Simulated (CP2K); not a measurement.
**PM6 run of C2CuF3O (Cu(CO)(CF3))**

Aim: the energy difference between two shapes of C2CuF3O (Cu(CO)(CF3)) at PM6, from 2 runs. 

Program for the calculation: CP2K 2026.2.

2 further runs of the same task are left out: 1 that didn't finish, 1 set aside as unsound or not needed.

## 1. The molecule

C2CuF3O has 7 atoms, charge 0, and is taken as a singlet. SMILES: `[O+]#[C-]->[Cu][C](F)(F)F`. The shape comes from GFN2-xTB, which is rough for such elements, and wasn't checked as a minimum.

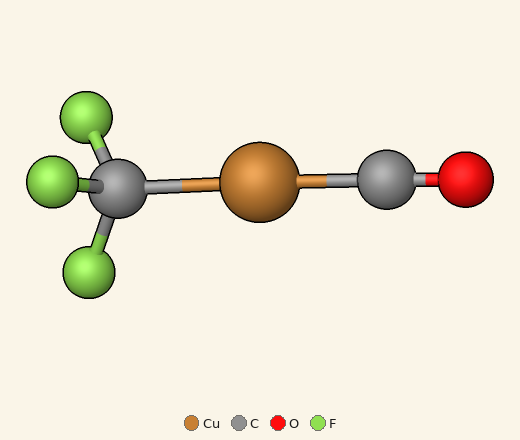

The structure, seen from a chosen angle (copper orange, carbon grey, oxygen red, fluorine green).

## 2. Energy and gradient at PM6

Contents of molecule.xyz:

```xyz
7

Cu     0.029570     0.009940     0.735300
C      0.010390     0.012190     2.557360
O     -0.010860    -0.010180     3.683780
C     -0.001710     0.001220    -1.293630
F     -0.620150     1.079540    -1.895680
F     -0.643260    -1.076030    -1.876900
F      1.236030    -0.016680    -1.910230
```

Contents of job.py:

```python
import numpy as np
from ase.io import read
from ase.calculators.cp2k import CP2K

atoms = read("molecule.xyz")
atoms.set_cell([13.9, 14.2, 17.6])
atoms.center()
cp2k_input = """
&FORCE_EVAL
  METHOD QS
  &DFT
    CHARGE 0
    MULTIPLICITY 1
    &QS
      METHOD PM6
      EPS_DEFAULT 1.0E-10
      &SE
        &COULOMB
          CUTOFF [angstrom] 50
          RC_RANGE [angstrom] 0
        &END COULOMB
        &EXCHANGE
          CUTOFF [angstrom] 50
          RC_RANGE [angstrom] 0
        &END EXCHANGE
      &END SE
    &END QS
    &POISSON
      PERIODIC NONE
      POISSON_SOLVER ANALYTIC
    &END POISSON
    &SCF
      SCF_GUESS ATOMIC
      EPS_SCF 1.0E-07
      MAX_SCF 150
      ADDED_MOS 8
      &DIAGONALIZATION
        ALGORITHM STANDARD
      &END DIAGONALIZATION
      &MIXING
        METHOD DIRECT_P_MIXING
        ALPHA 0.4
      &END MIXING
      &SMEAR ON
        METHOD FERMI_DIRAC
        ELECTRONIC_TEMPERATURE [K] 300
      &END SMEAR
    &END SCF
    &PRINT
      &MOMENTS
        PERIODIC F
        REFERENCE COM
        MAX_MOMENT 1
      &END MOMENTS
      &MO ON
        ENERGIES T
        OCCUPATION_NUMBERS T
        NDIGITS 6
        &EACH
          QS_SCF 0
        &END EACH
        ADD_LAST NUMERIC
      &END MO
      &HIRSHFELD OFF
      &END HIRSHFELD
    &END PRINT
  &END DFT
  &SUBSYS
  &END SUBSYS
&END FORCE_EVAL
"""
calc = CP2K(command="cp2k.psmp -s", label="job", inp=cp2k_input, basis_set=None, basis_set_file=None, potential_file=None, pseudo_potential=None, xc=None, cutoff=None, max_scf=None, charge=None, uks=False,
            force_eval_method=None, print_level="LOW", poisson_solver=None, stress_tensor=False)
atoms.calc = calc
print("E / eV:", round(atoms.get_potential_energy(), 6))
forces = atoms.get_forces()
print(np.array2string(forces, precision=5, suppress_small=True))
print("largest force / (eV/A): %.4f" % np.linalg.norm(forces, axis=1).max())
```

Run with:

```console
$ OMP_NUM_THREADS=1 python job.py
```

The log of the run:

```text
E / eV: -2607.89862
[[-0.03882  0.01277 -2.74158]
 [ 0.0277  -0.00382 -0.36403]
 [-0.02756 -0.00932  1.30034]
 [ 0.03184 -0.04191 -0.11341]
 [ 0.78345 -1.37183  0.63728]
 [ 0.83447  1.39634  0.61946]
 [-1.61107  0.01776  0.66193]]
largest force / (eV/A): 2.7419
```

job.out:

```text
CP2K| version string:                                       CP2K version 2026.2
 CP2K| Input file name                                                   job.inp

[... 19 lines left out ...]
 *** WARNING in qs_kind_types.F:2264 :: Information provided in the input ***
[... 66 lines left out ...]
  Step     Update method      Time    Convergence         Total energy    Change
[... 30 lines left out ...]
  Fermi energy:                                                -0.06469390917501
[... 18 lines left out ...]
 SE_DIPOLE| Dipole type                                             non-periodic
[... 2 lines left out ...]
 SE_DIPOLE| Derivative [a.u.]       0.00000000       0.00000000       0.00000000
[... 27 lines left out ...]
 -------------------------------------------------------------------------------
```

Run time: 1.9 s. Hardware: 1 thread of Intel Xeon Platinum 8259CL at 2.50GHz (Skylake/Cascade Lake), shared host; peak memory 0.19 GiB.

## 3. The distorted shape

Contents of molecule.xyz:

```xyz
7

Cu     0.030472    -0.021694     0.738268
C      0.030180    -0.001322     2.578570
O      0.001397    -0.013464     3.692905
C     -0.039285    -0.011315    -1.317287
F     -0.635143     1.052348    -1.896138
F     -0.654924    -1.047789    -1.835888
F      1.235887    -0.057671    -1.940718
```

Contents of run.py:

```python
import numpy as np
from ase.io import read
from ase.calculators.cp2k import CP2K

atoms = read("molecule.xyz")
atoms.set_cell([13.9, 14.1, 17.6])
atoms.center()
template = """
&FORCE_EVAL
   METHOD QUICKSTEP
   &DFT
      &QS
         METHOD PM6
         EPS_DEFAULT 1.0E-10
         &SE
            &COULOMB
               CUTOFF [angstrom] 50
               RC_RANGE [angstrom] 0
            &END COULOMB
            &EXCHANGE
               CUTOFF [angstrom] 50
               RC_RANGE [angstrom] 0
            &END EXCHANGE
         &END SE
      &END QS
      &POISSON
         PERIODIC NONE
         POISSON_SOLVER ANALYTIC
      &END POISSON
      &SCF
         SCF_GUESS ATOMIC
         EPS_SCF 1.0E-07
         MAX_SCF 150
         ADDED_MOS 8
         &DIAGONALIZATION
            ALGORITHM STANDARD
         &END DIAGONALIZATION
         &MIXING
            METHOD DIRECT_P_MIXING
            ALPHA 0.4
         &END MIXING
         &SMEAR ON
            METHOD FERMI_DIRAC
            ELECTRONIC_TEMPERATURE [K] 300
         &END SMEAR
      &END SCF
      &PRINT
         &MOMENTS
            PERIODIC F
            REFERENCE COM
            MAX_MOMENT 1
         &END MOMENTS
         &MO ON
            ENERGIES T
            OCCUPATION_NUMBERS T
            NDIGITS 6
            &EACH
               QS_SCF 0
            &END EACH
            ADD_LAST NUMERIC
         &END MO
         &HIRSHFELD OFF
         &END HIRSHFELD
      &END PRINT
   &END DFT
   &SUBSYS
   &END SUBSYS
&END FORCE_EVAL
"""
calc = CP2K(command="cp2k.psmp -s", label="run", inp=template, basis_set=None, basis_set_file=None, potential_file=None, pseudo_potential=None, xc=None, cutoff=None, max_scf=None, charge=None, uks=False,
            force_eval_method=None, print_level="LOW", poisson_solver=None, stress_tensor=False)
atoms.calc = calc
e = atoms.get_potential_energy()
f = atoms.get_forces()
print(f"energy = {e:.6f} eV")
print("forces (eV/angstrom):")
for s, v in zip(atoms.get_chemical_symbols(), f):
    print(f"{s:2s} {v[0]:10.5f} {v[1]:10.5f} {v[2]:10.5f}")
```

Run with:

```console
$ OMP_NUM_THREADS=1 python run.py
```

The log of the run:

```text
energy = -2607.811733 eV
forces (eV/angstrom):
Cu   -0.01812    0.09879   -2.68328
C     0.05380   -0.01899   -2.03170
O    -0.05729   -0.00314    2.72486
C     2.33429    0.94822    1.57304
F     0.39481   -0.30279    0.06980
F    -0.46745   -0.92239   -0.58807
F    -2.24004    0.20029    0.93535
```

run.out:

```text
CP2K| version string:                                       CP2K version 2026.2
 CP2K| Input file name                                                   run.inp

[... 19 lines left out ...]
 *** WARNING in qs_kind_types.F:2264 :: Information provided in the input ***
[... 66 lines left out ...]
  Step     Update method      Time    Convergence         Total energy    Change
[... 31 lines left out ...]
  Fermi energy:                                                -0.06183959241154
[... 18 lines left out ...]
 SE_DIPOLE| Dipole type                                             non-periodic
[... 2 lines left out ...]
 SE_DIPOLE| Derivative [a.u.]       0.00000000       0.00000000       0.00000000
[... 27 lines left out ...]
 -------------------------------------------------------------------------------
```

Run time: 2.3 s. Hardware: 1 thread of Intel Xeon Platinum 8259CL at 2.50GHz (Skylake/Cascade Lake), shared host; peak memory 0.18 GiB.

## 4. Summary of results

Level: PM6.

| quantity | value |
| --- | --- |
| first shape: total energy | -95.83851 Eh |
| first shape: dipole moment | 8.54 D |
| first shape: HOMO energy | -10.24 eV |
| first shape: LUMO energy | -0.86 eV |
| first shape: HOMO–LUMO gap | 9.38 eV |
| first shape: heat of formation | -137.0 kcal/mol |
| distorted shape: total energy | -95.83532 Eh |
| distorted shape: dipole moment | 8.53 D |
| distorted shape: HOMO energy | -10.03 eV |
| distorted shape: LUMO energy | -0.79 eV |
| distorted shape: HOMO–LUMO gap | 9.24 eV |
| distorted shape: heat of formation | -135.0 kcal/mol |
| energy change with the atoms displaced | 0.087 eV |

In words: With the atoms displaced the energy rises by 0.09 eV (8.4 kJ/mol). The first shape isn't relaxed at this level, so the change isn't measured from a minimum.
